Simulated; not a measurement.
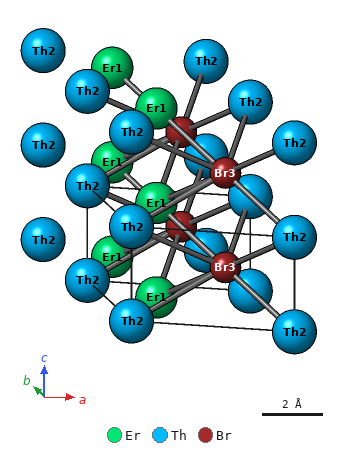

Solid ErThBr (a generated structure, set up in P-6m2) (coarse preliminary run), before the relaxation. The picture is a ball-and-stick view of the cell of the calculation, repeated 1 × 2 × 2 with one cell outlined, seen slightly off an axis.

All numbers below come from an electronic-structure code, DFT PBE, scalar-relativistic, plane waves, PAW; 4f electrons in the core of a trivalent norm-conserving potential.

Input file:
```yaml
crystal:
  lattice:
    - [5.6518378531, 0.0, 0.0]
    - [-2.8259189265, 4.8946351588, 0.0]
    - [0.0, 0.0, 3.2733682297]
  atoms:
    - { symbol: Er, position: [0.3333333333, 0.6666666667, 0.0] }
    - { symbol: Th, position: [0.0, 0.0, 0.0] }
    - { symbol: Br, position: [0.6666666667, 0.3333333333, 0.5] }
basis:
  ecutwfc: 770
kpoints:
  mp_grid: { grid: [6, 6, 6] }
hamiltonian:
  xc: pbe
  pseudopotentials:
    kind: paw
    paw: { Er: "pseudopotentials/pbe/nc/lanthanide_3plus/Er.nc.paw" }
scf:
  occupations: { method: gaussian, width: 0.1 }
  lower_state_search: "off"
output:
  forces: true
  stress: true
  eigenvalues: true
relax:
  adjacent_minimum: "off"
  f_tol: 0.04
  max_steps: 70
  cell: { stress_tol: 0.4 }
```

Run as
```bash
dft run input.yaml --threads 1 --pin off --max-ram 2560MiB --backend cpu --events-out ev --progress --plain --runs-dir out
```

What does the optimiser find from here?

Answer. No atom moves by more than 0.005 Å relative to the cell. The drawn cell changes as follows: a = b 5.652 → 5.677 Å (+0.5 %), c 3.273 → 3.370 Å (+2.9 %); the volume changes by +3.9 %. Some distances before and after: Er1–Er1 3.273 → 3.370 Å, Th2–Th2 3.273 → 3.370 Å, Er1–Br3 3.651 → 3.685 Å, Th2–Br3 3.651 → 3.685 Å. The space group stays P-6m2 (No. 187). The energy falls by 31.2 meV per cell of the calculation in 2 accepted moves (3 points after the start). All forces vanish by symmetry, so only the cell relaxes. The pressure goes from 1.63 to 0.03 GPa. At 1 point the geometry stayed and the basis and grid were re-selected for the new cell (energy shift of 0.1 meV per cell of the calculation at most each time).

Final geometry:

```xyz
3
Lattice="5.6773 0.0000 0.0000 -2.8387 4.9167 0.0000 0.0000 0.0000 3.3696" Properties=species:S:1:pos:R:3 pbc="T T T"
Er    0.0000    3.2778    3.3696
Th    5.6773    0.0000    3.3696
Br    2.8387    1.6389    1.6848
```

The end point in the same view:

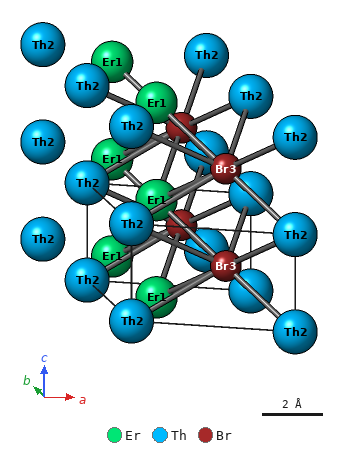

Time and hardware: the PBE cell relaxation behind this (3 atoms in its input) took 42 s of wall time on one thread of Arm Neoverse V2, with a peak memory of 0.44 GiB. The host was shared, and the program was a development build.
